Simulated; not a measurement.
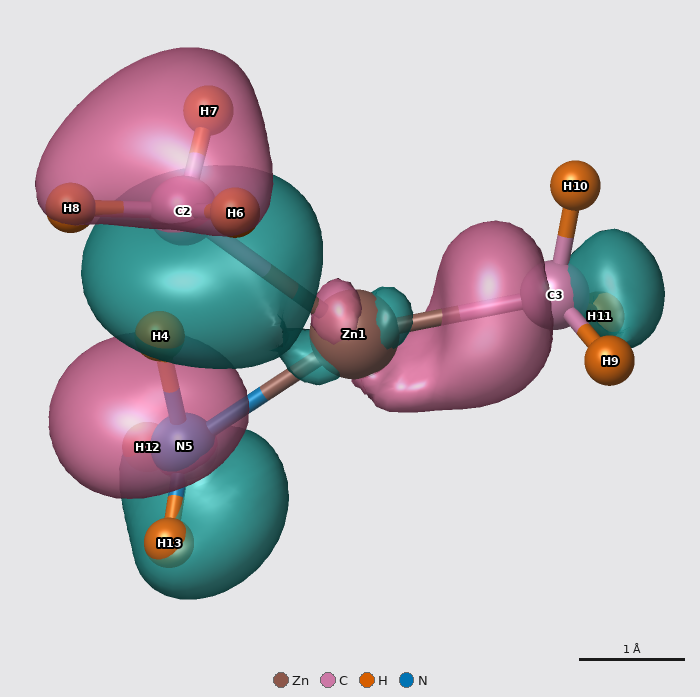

Figure 1: C2H9NZn. The HOMO at ±0.1 Å⁻³ᐟ² (teal and pink are the two phases), seen at a tilt.

A transition-state structure; geometry: PBE0-D4/def2-TZVP.

Level of theory: RKS PBE0-D4/def2-TZVPP.

Input

```
crystal:
  periodic: [false, false, false]
  atoms:
    - {symbol: Zn, position_ang: [-0.396060, 0.180444, -0.309600]}
    - {symbol: C, position_ang: [1.245793, -0.741354, 0.962153]}
    - {symbol: C, position_ang: [-1.784166, -0.740845, -1.320736]}
    - {symbol: H, position_ang: [1.058282, 0.677436, 0.774303]}
    - {symbol: N, position_ang: [0.554386, 1.815678, 0.353552]}
    - {symbol: H, position_ang: [0.560222, -1.348964, 1.564449]}
    - {symbol: H, position_ang: [1.648519, -1.377670, 0.165945]}
    - {symbol: H, position_ang: [2.092516, -0.506248, 1.617594]}
    - {symbol: H, position_ang: [-2.723773, -0.742132, -0.761987]}
    - {symbol: H, position_ang: [-1.504368, -1.778879, -1.511433]}
    - {symbol: H, position_ang: [-1.967000, -0.250154, -2.279295]}
    - {symbol: H, position_ang: [1.102891, 2.382573, -0.281480]}
    - {symbol: H, position_ang: [0.112656, 2.429915, 1.026635]}
basis:
  gaussian: {orbitals: def2-TZVPP}
hamiltonian: {xc: pbe0, dispersion: d4}
output: {orbitals: {seedname: orbitals}}
```

Run with:

```sh
dft run in.yaml --threads 8 --pin off --events-out ev --progress --plain --max-ram 19148MiB
```

**Where does this orbital lie, and at what energy?**

Its weight (Hirshfeld) is mainly on C2 (about 35 %), N5 (about 25 %), Zn1 (about 10 %), C3 (about 10 %) and H4 (about 5 %). Its energy is −6.21 eV.

Cost: the PBE0-D4/def2-TZVPP run behind this (13 atoms in its input) needed 2.5 s (wall time) on 8 threads of Arm Neoverse V1. The host was shared, so the time is rough. The program was a development build.
